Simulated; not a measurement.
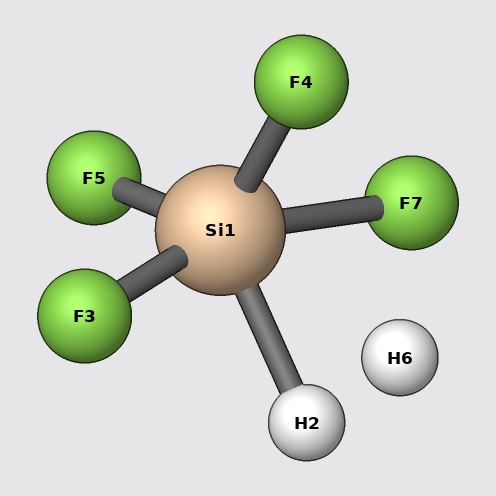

The questions are on Mulliken charges. Geometry: start. Properties computed with RKS PBE0-D4/def2-SVP.

List the Mulliken charges.

```json
{"atom": "Si1", "value (e)": "1.12"}
{"atom": "H2", "value (e)": "−0.12"}
{"atom": "F3", "value (e)": "−0.33"}
{"atom": "F4", "value (e)": "−0.30"}
{"atom": "F5", "value (e)": "−0.30"}
{"atom": "H6", "value (e)": "0.29"}
{"atom": "F7", "value (e)": "−0.35"}
```

Mulliken values depend strongly on the basis set and can even reverse the polarity of a bond.

Timing: the PBE0-D4/def2-SVP run behind this (7 atoms in its input) took 10 s (wall time) on 4 threads of AMD EPYC 9B45. The host was shared with other jobs. The program was a development build.
